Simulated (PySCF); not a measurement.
# C6H6IN: geometry relaxation

- system: C6H6IN, SMILES Nc1cccc(I)c1
- method: PBE0-D3(BJ)/def2-SVP geometry optimisation, gas phase (PySCF 2.14.0)

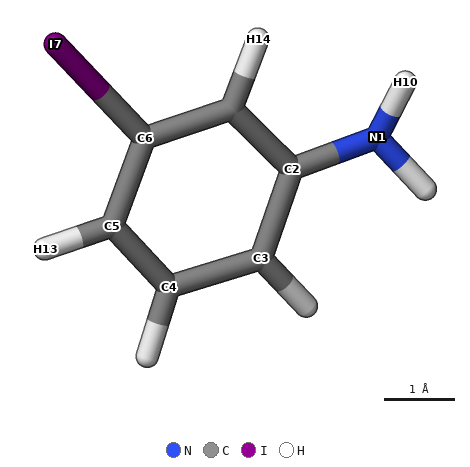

The input geometry (stick view, seen at a tilt; atoms are numbered from 1 in the order of the input). Bond lengths as drawn: C–C 1.36 to 1.43 Å, C–H 1.06 to 1.09 Å, C–I 2.14 Å, C–N 1.35 Å and H–N 1.00 to 1.05 Å.

Key numbers:

| quantity | value |
| --- | --- |
| outcome | converged |
| total energy | −584.188903 hartree |
| dipole moment | 3.14 D |
| point group | C1 |
| hardware | 1 CPU thread, shared host |
| wall time | 2 min |
| peak memory | 0.63 GiB |

Input file:
```
{"job": {"xc": "PBE0", "basis": "def2-SVP", "d3": "d3bj", "grid": 1, "maxiter": 30, "shake": 0.01, "kind": "geom"}, "charge": 0, "multiplicity": 1}
N     -2.239460    -0.567430    -0.109600
C     -0.941940    -0.185130    -0.043310
C     -0.557840     1.132520    -0.298340
C      0.833470     1.474080    -0.287830
C      1.771320     0.511740    -0.043080
C      1.368720    -0.775810     0.213010
I      2.847340    -2.264010     0.618370
C      0.058190    -1.137320     0.212070
H     -2.942910     0.200710    -0.024450
H     -2.527180    -1.417090     0.321540
H     -1.298260     1.881950    -0.478520
H      1.101950     2.493280    -0.468770
H      2.789880     0.796750    -0.039640
H     -0.270450    -2.159320     0.420780
```

The first line tells a small driver script what to run in PySCF; the rest is the geometry in Å.

Launch command:
```bash
OMP_NUM_THREADS=1 python <driver script> task.json out
```

The program's output:
```
step   0  E = -584.18157582  max force = 0.057650
step   1  E = -584.18749653  max force = 0.005933
step   2  E = -584.18820096  max force = 0.004190
step   3  E = -584.18835989  max force = 0.006328
step   4  E = -584.18862520  max force = 0.002716
step   5  E = -584.18863600  max force = 0.003385
step   6  E = -584.18875837  max force = 0.001482
step   7  E = -584.18881990  max force = 0.001439
step   8  E = -584.18886742  max force = 0.001351
step   9  E = -584.18889355  max force = 0.000486
step  10  E = -584.18890316  max force = 0.000279
optimisation converged
```

Trajectory as extended XYZ (Å, eV, eV/Å), 11 frames, from step=0 to step=10:
```
14
Properties=species:S:1:pos:R:3:forces:R:3 step=0 energy=-15896.39036
N    -2.2395   -0.5674   -0.1096   -1.8771   1.6574  -0.2208
C    -0.9419   -0.1851   -0.0433    0.6379   0.2591  -0.1787
C    -0.5578    1.1325   -0.2983    2.1665  -0.0218   0.2478
C     0.8335    1.4741   -0.2878   -2.9645  -0.5682  -0.0680
C     1.7713    0.5117   -0.0431    0.3326   0.3884  -0.0060
C     1.3687   -0.7758    0.2130    1.0243  -1.0327   0.2272
I     2.8473   -2.2640    0.6184   -0.2649   0.2788  -0.0765
C     0.0582   -1.1373    0.2121   -1.1392  -0.7271   0.1942
H    -2.9429    0.2007   -0.0244    0.8822  -1.1120  -0.1403
H    -2.5272   -1.4171    0.3215   -0.0940  -0.6670   0.3597
H    -1.2983    1.8820   -0.4785   -0.5971   0.6491  -0.1987
H     1.1019    2.4933   -0.4688    0.3550   0.7804  -0.1590
H     2.7899    0.7967   -0.0396    1.3316   0.1434   0.0396
H    -0.2705   -2.1593    0.4208    0.2067  -0.0278  -0.0204
14
Properties=species:S:1:pos:R:3:forces:R:3 step=1 energy=-15896.55148
N    -2.2488   -0.5898   -0.1159   -0.0430  -0.2759   0.1236
C    -0.9466   -0.1876   -0.0326    0.1479  -0.0424  -0.1844
C    -0.5487    1.1289   -0.3269   -0.0313   0.1663   0.0917
C     0.7969    1.4849   -0.2893   -0.0709   0.0107  -0.0957
C     1.7901    0.5498    0.0032    0.0534   0.0921   0.0287
C     1.3856   -0.7515    0.2934   -0.0260  -0.0787   0.0686
I     2.8458   -2.2111    0.7239   -0.0182   0.0295   0.0093
C     0.0472   -1.1284    0.2956    0.1798   0.0781   0.0271
H    -2.9732    0.0408   -0.4002   -0.1544   0.3051   0.0325
H    -2.5404   -1.4311    0.3589    0.0130   0.0038  -0.0744
H    -1.3103    1.8833   -0.5565    0.0868  -0.0860  -0.0089
H     1.0851    2.5215   -0.4965   -0.0432  -0.0946  -0.0140
H     2.8451    0.8329    0.0112   -0.0804  -0.0323   0.0113
H    -0.2372   -2.1550    0.5255   -0.0136  -0.0756  -0.0155
14
Properties=species:S:1:pos:R:3:forces:R:3 step=2 energy=-15896.57064
N    -2.2537   -0.5687   -0.1100   -0.0529  -0.2009  -0.0448
C    -0.9341   -0.2109   -0.0525   -0.1849   0.0949   0.0143
C    -0.5554    1.1140   -0.3320    0.2155  -0.0238  -0.0112
C     0.7857    1.4737   -0.3053   -0.0133   0.0609   0.0191
C     1.7831    0.5515    0.0119    0.0394  -0.0071  -0.0049
C     1.3944   -0.7567    0.2968    0.0217   0.0141  -0.0341
I     2.8664   -2.1876    0.7669    0.0078  -0.0006   0.0057
C     0.0636   -1.1545    0.2653   -0.1098   0.0923   0.0096
H    -2.9593    0.1259   -0.3047    0.0762   0.0000   0.1024
H    -2.5625   -1.4238    0.3257   -0.0101  -0.0137  -0.0258
H    -1.3212    1.8593   -0.5621    0.0057  -0.0214  -0.0190
H     1.0652    2.5075   -0.5239    0.0119  -0.0010  -0.0055
H     2.8324    0.8463    0.0369   -0.0016  -0.0052   0.0008
H    -0.2140   -2.1883    0.4809   -0.0056   0.0114  -0.0065
14
Properties=species:S:1:pos:R:3:forces:R:3 step=3 energy=-15896.57497
N    -2.2639   -0.5866   -0.1011   -0.0039   0.3254  -0.2325
C    -0.9477   -0.2045   -0.0699    0.1701  -0.1007   0.2157
C    -0.5431    1.1164   -0.3400   -0.2697  -0.0010  -0.1349
C     0.7958    1.4787   -0.3157    0.0544  -0.0988   0.1073
C     1.7891    0.5569    0.0151   -0.0536  -0.0328  -0.0324
C     1.3882   -0.7496    0.2921    0.0221   0.0247  -0.0610
I     2.8489   -2.1802    0.7927    0.0162  -0.0321   0.0011
C     0.0560   -1.1424    0.2405   -0.0409  -0.0921   0.0562
H    -2.9761    0.1252   -0.1975    0.0710  -0.1327   0.0686
H    -2.5476   -1.4665    0.3000    0.0361  -0.0046   0.0324
H    -1.3005    1.8635   -0.5816   -0.0621   0.0683  -0.0279
H     1.0758    2.5090   -0.5429   -0.0005   0.0446   0.0004
H     2.8381    0.8462    0.0536    0.0417   0.0095  -0.0051
H    -0.2225   -2.1784    0.4485    0.0191   0.0223   0.0121
14
Properties=species:S:1:pos:R:3:forces:R:3 step=4 energy=-15896.58219
N    -2.2585   -0.5822   -0.1088    0.0146   0.0659  -0.1397
C    -0.9436   -0.2031   -0.0604    0.0427  -0.0160   0.0696
C    -0.5525    1.1193   -0.3420    0.0043  -0.0785  -0.0171
C     0.7894    1.4754   -0.3083    0.0231   0.0618  -0.0052
C     1.7881    0.5549    0.0110   -0.0571  -0.0383  -0.0009
C     1.3918   -0.7523    0.2893    0.0030   0.0051  -0.0134
I     2.8529   -2.1899    0.7780   -0.0057   0.0093  -0.0117
C     0.0580   -1.1416    0.2540   -0.0167  -0.0456   0.0268
H    -2.9684    0.1290   -0.1916   -0.0264  -0.0155   0.0525
H    -2.5417   -1.4635    0.2896    0.0058  -0.0066   0.0316
H    -1.3118    1.8639   -0.5927   -0.0055   0.0147   0.0017
H     1.0703    2.5067   -0.5339    0.0071   0.0247   0.0014
H     2.8375    0.8466    0.0420    0.0086   0.0110  -0.0055
H    -0.2209   -2.1757    0.4676    0.0022   0.0081   0.0098
14
Properties=species:S:1:pos:R:3:forces:R:3 step=5 energy=-15896.58248
N    -2.2548   -0.5763   -0.1200   -0.0160  -0.1290  -0.0696
C    -0.9382   -0.2082   -0.0530    0.0010   0.0564  -0.0311
C    -0.5504    1.1133   -0.3425    0.0142   0.0970   0.0037
C     0.7877    1.4853   -0.3071   -0.0848  -0.1741  -0.0008
C     1.7775    0.5532    0.0054    0.1530   0.0502   0.0148
C     1.3886   -0.7557    0.2857    0.0053   0.0146   0.0162
I     2.8631   -2.1842    0.7584   -0.0030   0.0025  -0.0060
C     0.0562   -1.1517    0.2672    0.0127   0.0950  -0.0306
H    -2.9600    0.1412   -0.1655   -0.0570   0.0497   0.0398
H    -2.5388   -1.4588    0.2764   -0.0213  -0.0021   0.0342
H    -1.3145    1.8522   -0.5993   -0.0063  -0.0195   0.0156
H     1.0681    2.5184   -0.5308   -0.0041  -0.0350   0.0082
H     2.8282    0.8427    0.0309    0.0086  -0.0088   0.0012
H    -0.2220   -2.1840    0.4880   -0.0023   0.0029   0.0044
14
Properties=species:S:1:pos:R:3:forces:R:3 step=6 energy=-15896.58581
N    -2.2580   -0.5805   -0.1218   -0.0129  -0.0672  -0.0762
C    -0.9420   -0.2055   -0.0569    0.0111   0.0332  -0.0032
C    -0.5532    1.1156   -0.3447    0.0348   0.0113   0.0164
C     0.7872    1.4782   -0.3078   -0.0077   0.0157  -0.0256
C     1.7848    0.5542    0.0047   -0.0142   0.0040   0.0052
C     1.3903   -0.7530    0.2841    0.0147  -0.0052   0.0143
I     2.8596   -2.1856    0.7572    0.0059  -0.0154   0.0008
C     0.0565   -1.1447    0.2632    0.0044   0.0284  -0.0174
H    -2.9671    0.1360   -0.1469   -0.0163   0.0160   0.0359
H    -2.5336   -1.4641    0.2789   -0.0173   0.0028   0.0349
H    -1.3148    1.8572   -0.6008    0.0081  -0.0094   0.0118
H     1.0673    2.5112   -0.5309   -0.0018  -0.0075   0.0011
H     2.8351    0.8454    0.0303   -0.0090  -0.0031  -0.0023
H    -0.2216   -2.1768    0.4852    0.0002  -0.0036   0.0043
14
Properties=species:S:1:pos:R:3:forces:R:3 step=7 energy=-15896.58749
N    -2.2587   -0.5857   -0.1275   -0.0229  -0.0352  -0.0740
C    -0.9430   -0.2041   -0.0624    0.0530   0.0255   0.0248
C    -0.5554    1.1179   -0.3481    0.0123  -0.0291   0.0140
C     0.7852    1.4787   -0.3116    0.0123   0.0318  -0.0125
C     1.7841    0.5559    0.0011    0.0135  -0.0082   0.0041
C     1.3929   -0.7521    0.2806   -0.0262   0.0036  -0.0001
I     2.8549   -2.1940    0.7550   -0.0064   0.0299  -0.0094
C     0.0581   -1.1404    0.2576   -0.0168  -0.0285  -0.0087
H    -2.9671    0.1326   -0.1048   -0.0094   0.0093   0.0204
H    -2.5228   -1.4688    0.2834   -0.0117   0.0055   0.0369
H    -1.3170    1.8594   -0.6032    0.0064  -0.0029   0.0072
H     1.0650    2.5117   -0.5342    0.0035  -0.0007   0.0001
H     2.8339    0.8488    0.0264   -0.0018   0.0039  -0.0036
H    -0.2197   -2.1723    0.4815   -0.0058  -0.0051   0.0008
14
Properties=species:S:1:pos:R:3:forces:R:3 step=8 energy=-15896.58878
N    -2.2624   -0.5910   -0.1395   -0.0379  -0.0259  -0.0181
C    -0.9447   -0.2061   -0.0685    0.0695   0.0214   0.0290
C    -0.5576    1.1164   -0.3509   -0.0018  -0.0395   0.0109
C     0.7828    1.4781   -0.3161    0.0266   0.0595  -0.0040
C     1.7838    0.5566   -0.0059   -0.0591  -0.0073  -0.0087
C     1.3907   -0.7509    0.2722    0.0152  -0.0201   0.0023
I     2.8603   -2.1850    0.7418   -0.0007  -0.0072   0.0024
C     0.0564   -1.1420    0.2505    0.0069  -0.0071  -0.0131
H    -2.9616    0.1320   -0.0443   -0.0091   0.0167  -0.0113
H    -2.5119   -1.4660    0.2995   -0.0092  -0.0009   0.0226
H    -1.3199    1.8580   -0.6030    0.0038   0.0010   0.0006
H     1.0615    2.5115   -0.5367    0.0002   0.0084  -0.0033
H     2.8335    0.8498    0.0179   -0.0058   0.0001  -0.0023
H    -0.2204   -2.1738    0.4770    0.0015   0.0008  -0.0071
14
Properties=species:S:1:pos:R:3:forces:R:3 step=9 energy=-15896.58949
N    -2.2628   -0.5929   -0.1379   -0.0110  -0.0070  -0.0029
C    -0.9436   -0.2078   -0.0672    0.0250   0.0107   0.0164
C    -0.5575    1.1150   -0.3485   -0.0160  -0.0078   0.0027
C     0.7823    1.4798   -0.3167    0.0101   0.0058   0.0072
C     1.7824    0.5570   -0.0083   -0.0108   0.0025  -0.0065
C     1.3924   -0.7517    0.2696   -0.0040  -0.0041  -0.0051
I     2.8621   -2.1860    0.7379    0.0004   0.0022  -0.0011
C     0.0585   -1.1438    0.2479   -0.0078  -0.0148  -0.0015
H    -2.9609    0.1333   -0.0530    0.0143  -0.0006  -0.0078
H    -2.5152   -1.4594    0.3172    0.0003   0.0070   0.0097
H    -1.3215    1.8559   -0.5967   -0.0012   0.0046  -0.0028
H     1.0600    2.5137   -0.5367   -0.0007   0.0026  -0.0019
H     2.8319    0.8507    0.0146    0.0008   0.0001  -0.0008
H    -0.2175   -2.1763    0.4719    0.0006  -0.0014  -0.0057
14
Properties=species:S:1:pos:R:3:forces:R:3 step=10 energy=-15896.58975
N    -2.2624   -0.5952   -0.1342    0.0052   0.0017   0.0058
C    -0.9424   -0.2095   -0.0646   -0.0144  -0.0028  -0.0006
C    -0.5587    1.1139   -0.3454   -0.0113   0.0029   0.0017
C     0.7806    1.4806   -0.3169    0.0017  -0.0115   0.0048
C     1.7809    0.5571   -0.0119    0.0099   0.0040  -0.0028
C     1.3933   -0.7526    0.2650   -0.0032  -0.0003  -0.0030
I     2.8662   -2.1849    0.7289    0.0001   0.0012  -0.0026
C     0.0598   -1.1466    0.2451    0.0032  -0.0005   0.0029
H    -2.9575    0.1352   -0.0605    0.0059  -0.0020  -0.0011
H    -2.5174   -1.4506    0.3403    0.0030   0.0051  -0.0001
H    -1.3243    1.8545   -0.5901   -0.0022   0.0019  -0.0015
H     1.0572    2.5149   -0.5363   -0.0003   0.0002  -0.0003
H     2.8303    0.8512    0.0094    0.0021  -0.0005  -0.0003
H    -0.2150   -2.1803    0.4650    0.0003   0.0009  -0.0029
```

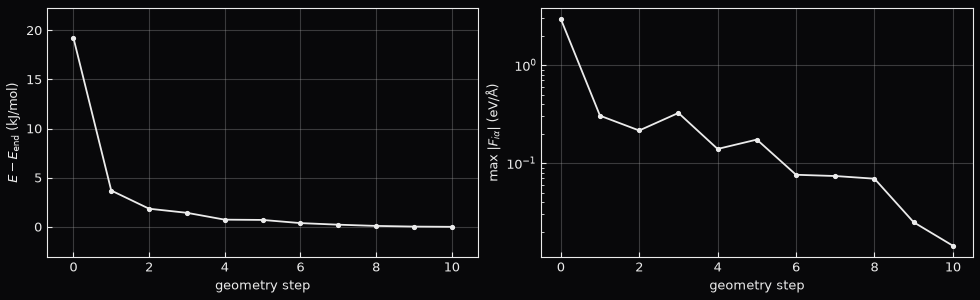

Progress of the relaxation, step by step (steps are counted from 0).

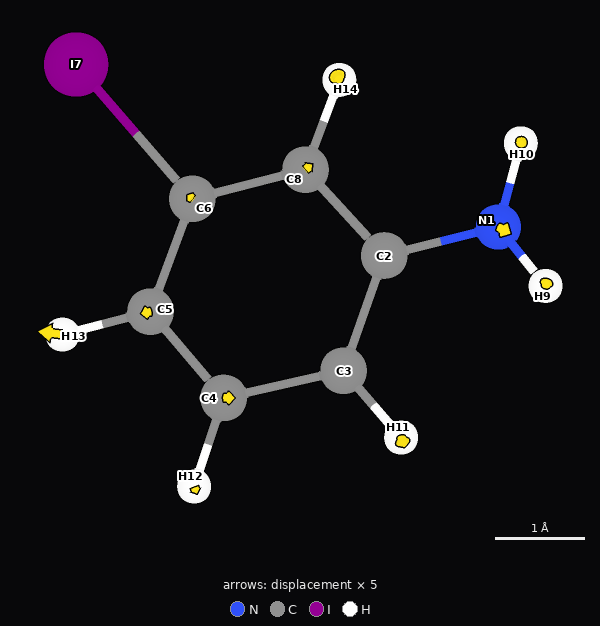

The starting structure with the displacements as yellow arrows, magnified 5 times (ball-and-stick view, seen at a tilt). The two geometries are laid on each other by the best rigid fit. Over 10 geometry steps the energy falls by 19.2 kJ/mol. The largest force component goes from 3 to 0.014 eV/Å. The largest move after the best rigid fit is that of H13, 0.061 Å. Largest moves by element: H 0.061 Å, N 0.040 Å, C 0.031 Å, I 0.014 Å. Among the contacts that change: C3–C4 1.433 → 1.389 Å, N1–H9 1.045 → 1.011 Å, C5–H13 1.058 → 1.090 Å, C6–C8 1.359 → 1.391 Å. Among the angles that change: C4–C5–H13 118.2° → 121.1°, C2–N1–H10 119.8° → 117.1°, C5–C4–H12 122.0° → 119.3°. (Atoms are counted from 1 in the order of the input.)

Hardware used: one thread of Arm Neoverse V2. The machine was shared with other jobs.
